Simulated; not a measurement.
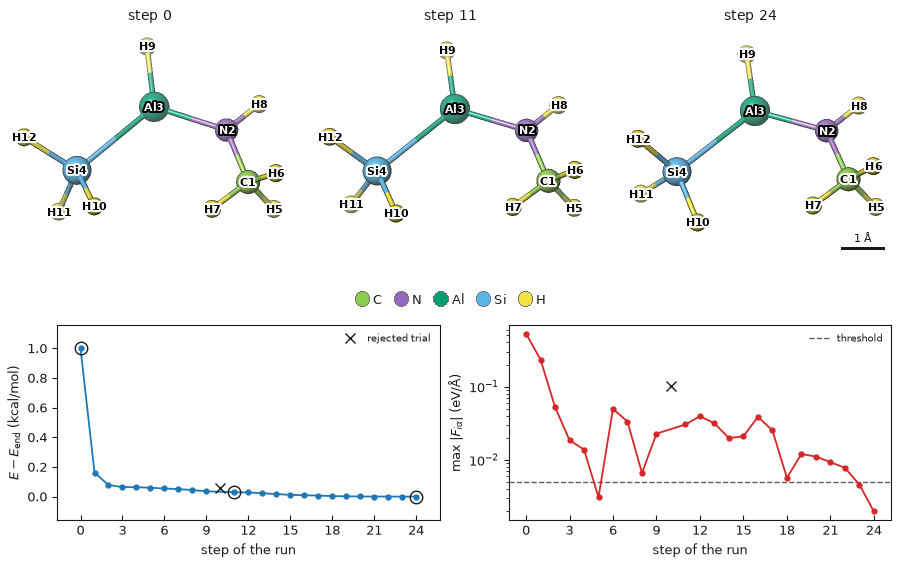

Frames of a relaxation of CH8AlNSi, marked on the history of the run. A ball-and-stick model, seen at a tilt.

The start comes from PBE-D4/def2-SVP.

Computed with an electronic-structure code, RKS PBE0-D4/def2-TZVP.

Input file:
```yaml
crystal:
  periodic: [false, false, false]
  atoms:
    - {symbol: C, position_ang: [-0.946801, 1.650264, -0.158728]}
    - {symbol: N, position_ang: [-0.949388, 0.669705, 0.913387]}
    - {symbol: Al, position_ang: [-0.050108, -0.876226, 1.063551]}
    - {symbol: Si, position_ang: [1.432267, -1.511521, -0.790627]}
    - {symbol: H, position_ang: [-1.947950, 1.773323, -0.633194]}
    - {symbol: H, position_ang: [-0.620649, 2.660042, 0.182076]}
    - {symbol: H, position_ang: [-0.245694, 1.338828, -0.960710]}
    - {symbol: H, position_ang: [-1.578435, 0.941859, 1.677069]}
    - {symbol: H, position_ang: [-0.319938, -1.708353, 2.403691]}
    - {symbol: H, position_ang: [1.988460, -0.314590, -1.525437]}
    - {symbol: H, position_ang: [0.705565, -2.348625, -1.817835]}
    - {symbol: H, position_ang: [2.609670, -2.329906, -0.319241]}
basis:
  gaussian: {orbitals: def2-TZVP}
hamiltonian: {xc: pbe0, dispersion: d4}
relax: {f_tol: 0.005, max_steps: 150}
```

Command:
```bash
dft run in.yaml --threads 4 --pin off --events-out ev --progress --plain --max-ram 10444MiB
```

**Describe the path.**

The largest moves after the best rigid fit, 0.60 Å, are those of H10 and H11. Largest moves by element: H 0.60 Å, Al 0.15 Å, C 0.12 Å, Si 0.05 Å, N 0.02 Å. Among the contacts that change: N2–Al3 1.795 → 1.770 Å, Si4–H10 1.511 → 1.492 Å, C1–H5 1.115 → 1.096 Å, C1–H7 1.110 → 1.093 Å. Among other motions, groups turn about Al3–Si4 by about 30°. The energy falls by 1.00 kcal/mol in 23 accepted moves (24 points after the start). The largest force component goes from 0.53 to 0.002 eV/Å. The line search rejected the trial step at point 10 of the run, counted from 0. The forces were under the threshold at step 5 (counted from 0), but the run went on from there. The run took 68 s on 4 threads of Intel Xeon Platinum 8375C @ 2.90GHz, with other jobs on the host. From step 0 to 11: H atoms move most (0.25 Å), energy −0.97 kcal/mol. From step 11 to 24: H atoms move most (0.35 Å), energy −0.03 kcal/mol.

| step | E − E(0), kcal/mol | largest force component, eV/Å | note |
| --- | --- | --- | --- |
| 0 | 0.00 | 0.5281 |  |
| 1 | -0.84 | 0.2337 |  |
| 2 | -0.92 | 0.0528 |  |
| 3 | -0.93 | 0.0186 |  |
| 4 | -0.94 | 0.0138 |  |
| 5 | -0.94 | 0.0031 |  |
| 6 | -0.94 | 0.0497 |  |
| 7 | -0.95 | 0.0333 |  |
| 8 | -0.95 | 0.0066 |  |
| 9 | -0.96 | 0.0228 |  |
| 10 | -0.94 | 0.1004 | rejected |
| 11 | -0.97 | 0.0304 |  |
| 12 | -0.97 | 0.0395 |  |
| 13 | -0.98 | 0.0316 |  |
| 14 | -0.98 | 0.0198 |  |
| 15 | -0.99 | 0.0210 |  |
| 16 | -0.99 | 0.0387 |  |
| 17 | -0.99 | 0.0253 |  |
| 18 | -1.00 | 0.0057 |  |
| 19 | -1.00 | 0.0120 |  |
| 20 | -1.00 | 0.0111 |  |
| 21 | -1.00 | 0.0093 |  |
| 22 | -1.00 | 0.0078 |  |
| 23 | -1.00 | 0.0046 |  |
| 24 | -1.00 | 0.0020 |  |
